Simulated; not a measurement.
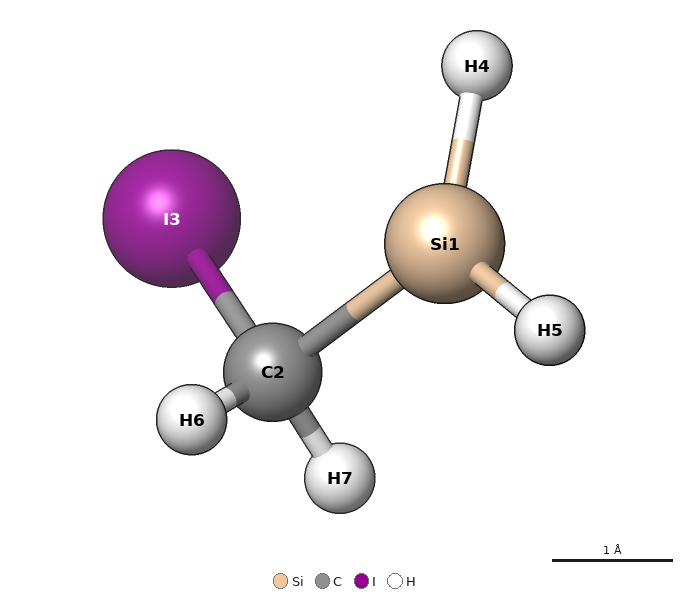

(Drawn from a calculation with the program.)

Orthographic view with a scale bar. Charge +1, singlet. Geometry: atoms displaced at random (about 0.13 Å) from a stationary point of GFN2-xTB.

Give an XYZ file in the frame of the picture: x to the right, y up, z towards the viewer, origin at the mean of the atomic positions.

```xyz
7
CH4ISi
Si   0.80   0.51   0.68
C   -0.64  -0.57  -0.30
I   -1.49   0.72  -1.92
H    1.07   2.00   0.14
H    1.68  -0.22   1.67
H   -1.32  -0.97   0.36
H   -0.08  -1.46  -0.62
```

Timing: the CCSD(T)/def2-TZVPP run behind this (7 atoms in its input) took 3.2 min (wall time) on 4 threads (processor not recorded). The program was a development build.
